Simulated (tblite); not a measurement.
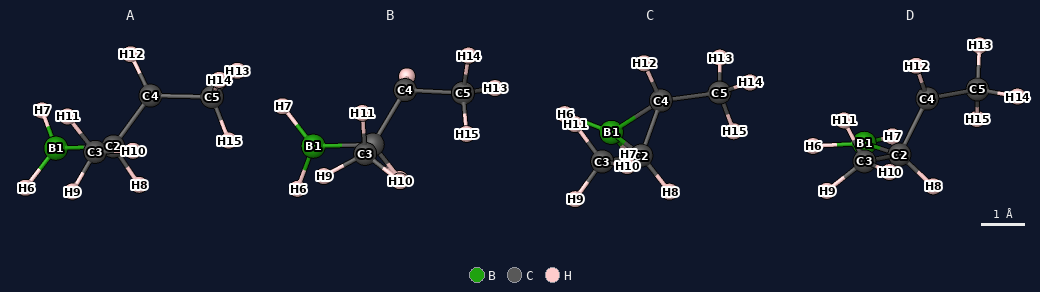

4 geometries from one relaxation of C$_{4}$H$_{10}$B (multiplicity 2), in shuffled order. The picture is a ball-and-stick view, seen from a free direction.

Level of theory: tblite 0.8.0, GFN2-xTB geometry optimisation, gas phase. 

**Order the frames from highest to lowest energy.**

B, A, D, C. They are steps 0, 91, 122, 185, at +1.533 eV, +0.987 eV, +0.880 eV relative to the last. Over 185 geometry steps the energy falls by 1.533 eV. The largest move after the best rigid fit is that of H7, 2.51 Å. Largest moves by element: H 2.51 Å, B 0.95 Å, C 0.89 Å. Some distances before and after: B1–C4 2.568 → 1.698 Å, B1–C2 1.557 → 1.698 Å, C2–C4 1.497 → 1.438 Å, C2–C3 1.526 → 1.501 Å. Among the angles between lasting bonds that change: B1–C2–C4 114.4° → 64.9°, C3–C2–C4 108.1° → 121.8°, C2–C4–C5 110.7° → 121.7°.

The GFN2-xTB geometry optimisation behind this (15 atoms in its input) needed 2.4 s on one thread of Intel Xeon at 2.5 GHz, with a peak memory of 0.18 GiB. The host was shared, so the time is rough.
